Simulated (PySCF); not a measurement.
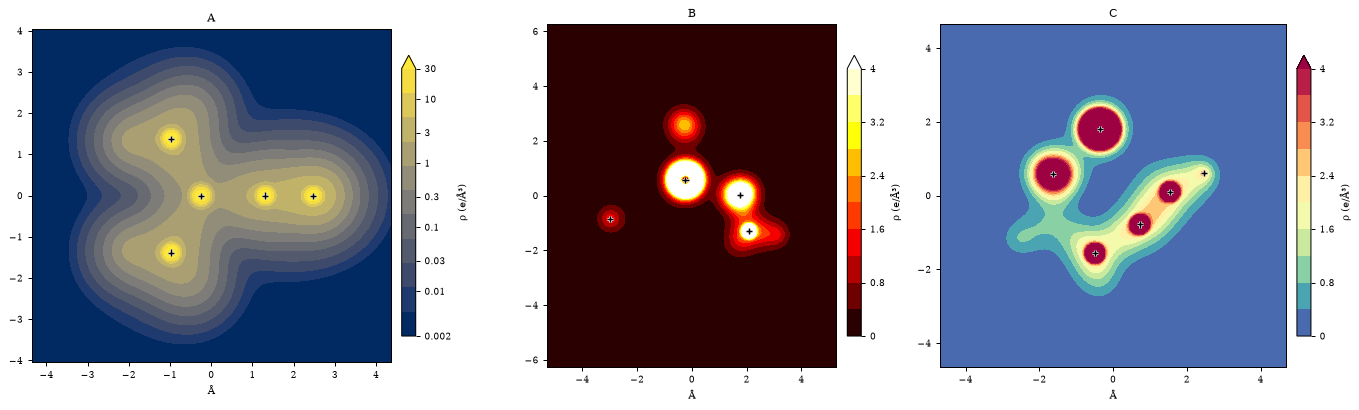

The total electron density of 3 systems, each on a plane through atoms (crosses mark nuclei in the plane).

Level of theory: PySCF 2.14.0, B3LYP/def2-SVPD, SCF density, gas phase.

System 1: C5H9GaO, the plane of atoms C2, C1 and H8. Geometry: GFN2-xTB.

```xyz
16

C    -1.0169    1.8487   -0.7180
C    -1.0838    1.0999    0.2321
C    -0.8176    0.1457    1.2771
C     0.3581   -0.7707    0.8211
C    -0.1428   -1.7991   -0.1900
O     1.3932   -0.0032    0.2904
Ga    1.4051    1.1220   -1.0575
H    -1.2856    2.5541   -1.4603
H    -1.7001   -0.4606    1.4877
H    -0.5237    0.6858    2.1805
H     0.7414   -1.2893    1.7141
H    -0.5769   -1.2737   -1.0426
H     0.6990   -2.3922   -0.5406
H    -0.8850   -2.4580    0.2550
H     2.2671    2.3548   -0.7463
H     1.1608    0.6449   -2.5140
```

System 2: C3H6BN (BMe2(CN)), the plane of atoms C6, B1 and C10. Geometry: PBE0-D3(BJ)/def2-SVP.

```xyz
11

B    -0.1095   -0.2082    0.0061
C     1.4487   -0.2855   -0.0210
H     1.7540   -0.4819    1.0265
H     1.9343    0.6517   -0.3274
H     1.8412   -1.1305   -0.6060
C    -0.9283    1.1201    0.0110
H    -1.2607    1.2703   -1.0359
H    -0.3370    2.0034    0.2906
H    -1.8506    1.0709    0.6088
C    -0.9012   -1.5485    0.0312
N    -1.4927   -2.5473    0.0470
```

System 3: C4H12InO4 (SMILES C[O][In-]([O]C)([O]C)[O]C) (charge −1), the plane of atoms In1, O2 and C3. Geometry: PBE0-D3(BJ)/def2-SVP; core potentials replace the inner electrons of In.

| atom | x (Å) | y (Å) | z (Å) |
| --- | --- | --- | --- |
| In | -0.0124 | 0.0132 | -0.0124 |
| O | 0.2654 | 0.0434 | 2.0225 |
| C | 1.2759 | -0.6998 | 2.5859 |
| H | 1.0482 | -1.7914 | 2.6569 |
| H | 1.4754 | -0.3681 | 3.6311 |
| H | 2.2499 | -0.6307 | 2.0508 |
| O | 1.8547 | 0.0322 | -0.8667 |
| C | 2.0039 | -0.3114 | -2.1908 |
| H | 1.4247 | -1.2112 | -2.4980 |
| H | 3.0701 | -0.5374 | -2.4220 |
| H | 1.7071 | 0.4969 | -2.9021 |
| O | -1.2026 | 1.6248 | -0.4648 |
| C | -0.9978 | 2.8255 | 0.1756 |
| H | -0.8129 | 2.7359 | 1.2696 |
| H | -1.8871 | 3.4878 | 0.0666 |
| H | -0.1368 | 3.4104 | -0.2295 |
| O | -0.9616 | -1.6597 | -0.7317 |
| C | -2.3168 | -1.8135 | -0.5539 |
| H | -2.6048 | -2.1130 | 0.4828 |
| H | -2.7136 | -2.6152 | -1.2182 |
| H | -2.9157 | -0.9026 | -0.7813 |

**Match each panel to its system.**

Panel A is system 2, C3H6BN: the plane holds B, C and N. C–N (1.16 Å): the density is about 3.5 e/Å³ at the midpoint. Panel B is system 3, C4H12InO4: the plane holds In, O, C and H. C–O (1.38 Å): ρ is about 2.2 e/Å³ halfway, with its minimum of 1.9 e/Å³ about 0.5 Å from C. Panel C is system 1, C5H9GaO: the plane holds C, O, Ga and H. C–C (1.21 Å): the density is about 2.7 e/Å³ at the midpoint.

Cost: 3 timed runs behind this (TDDFT B3LYP/def2-SVPD; inputs of 11 to 21 atoms) took 14 s to 2.2 min of wall time each, on one thread of Arm Neoverse V1. The hosts were shared, so the times are rough.
